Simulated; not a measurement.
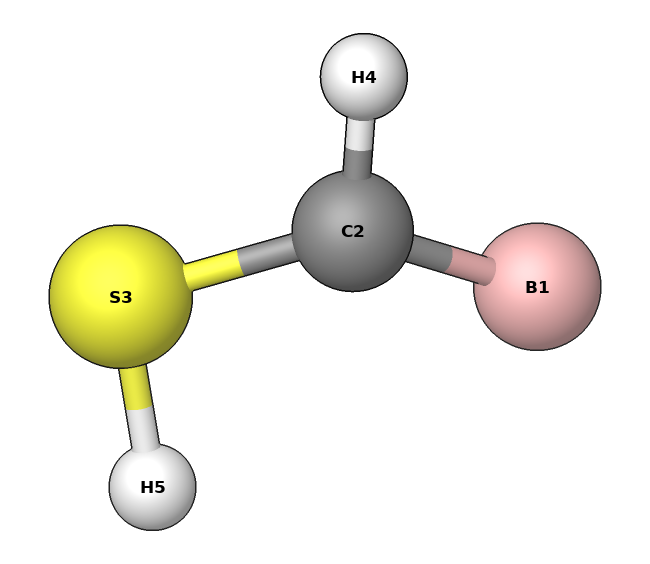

Atoms carry their numbers in the input. Charge +1, singlet. The geometry was computed by an optimisation with PBE-D4/def2-SVP. No frequency run is at hand to confirm it as a minimum.

Give the bond lengths.

| bond | length (Å) |
| --- | --- |
| B1–C2 | 1.577 |
| C2–S3 | 1.670 |
| C2–H4 | 1.118 |
| S3–H5 | 1.380 |

Cost: the calculation behind this (5 atoms in its input) needed 20 s of wall time on 2 threads of Arm Neoverse N1. The host was shared with other jobs. The program was a development build.
